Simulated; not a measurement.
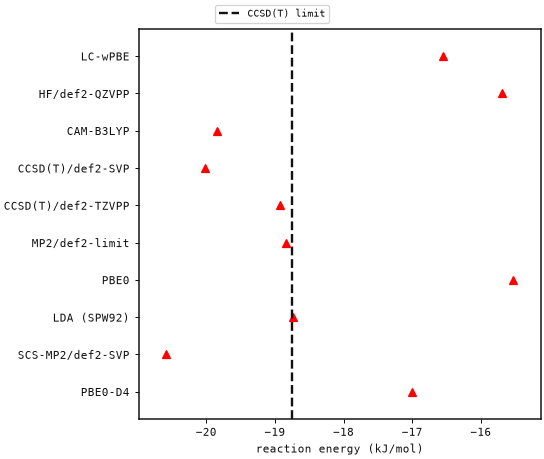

Electronic reaction energy of C₂H₇GeN (C[CH2][Ge][NH2]) [singlet] + CH₄O (CO) → C₃H₈GeO (C[CH2][Ge][O]C) [singlet] + NH₃ (N) (SMILES in brackets) at several levels (functionals in def2-TZVPP unless a basis is named), isolated molecules at PBE0-D4 triple-zeta geometries, minima by their frequencies, no zero-point or thermal terms. The line is frozen-core CCSD(T) at the basis limit (MP2 extrapolated from triple and quadruple zeta, plus CCSD(T) less MP2 in a smaller set). No dispersion term is added to LC-wPBE, CAM-B3LYP and PBE0. The distance of CCSD(T)/def2-SVP, CCSD(T)/def2-TZVPP and SCS-MP2/def2-SVP to the limit includes basis error.

### What do zero-point energy and temperature add?

Zero-point change −3.4 kJ/mol; at 298.15 K and 1 bar the CCSD(T) limit plus thermal terms gives an enthalpy of reaction of −19.7 and a free energy of −16.2 kJ/mol (harmonic PBE0-D4 modes, ideal gas).

### Which level comes closest to the line (CCSD(T) limit), and which misses most?

Closest LDA (SPW92) (−18.7 kJ/mol), against −18.7 kJ/mol; farthest PBE0 (−15.5 kJ/mol).

Note: no scalar relativity up to krypton; outer-core shells are correlated without core-valence functions, which makes the correlated values less sure; one conformer of each flexible molecule.
